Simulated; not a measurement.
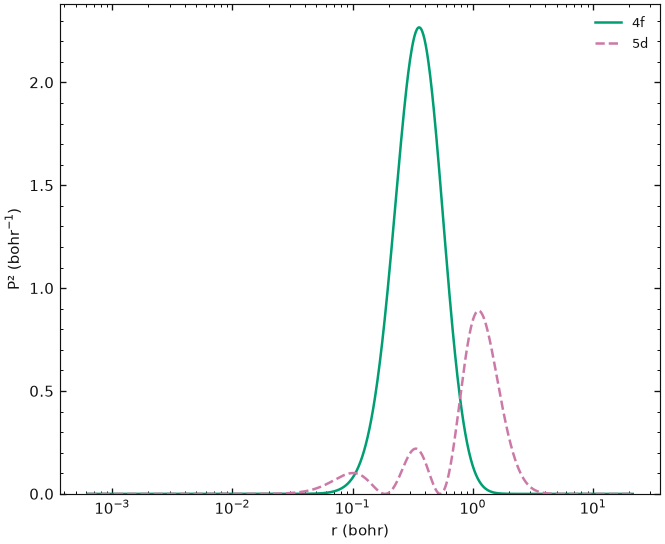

System: the Tl⁺ ion, configuration [Xe] 4f14 5d10 6s2. Theory: scalar-relativistic Kohn-Sham, exchange-only LDA, spin-unpolarised, spherical densities, finite nucleus (computed with the in-house radial solver).

The plot shows the radial probability densities P² of 4f and 5d.

Q: What does the plot show?

Answer: 4f: outer maximum at 0.357 bohr, ⟨r⟩ = 0.468 bohr, 0 nodes, eigenvalue −120.0 eV; 5d: outer maximum at 1.12 bohr, ⟨r⟩ = 1.39 bohr, 2 nodes, eigenvalue −21.5 eV.

Time and hardware: the run behind this took 1.6 s of wall time on one thread (processor not recorded).
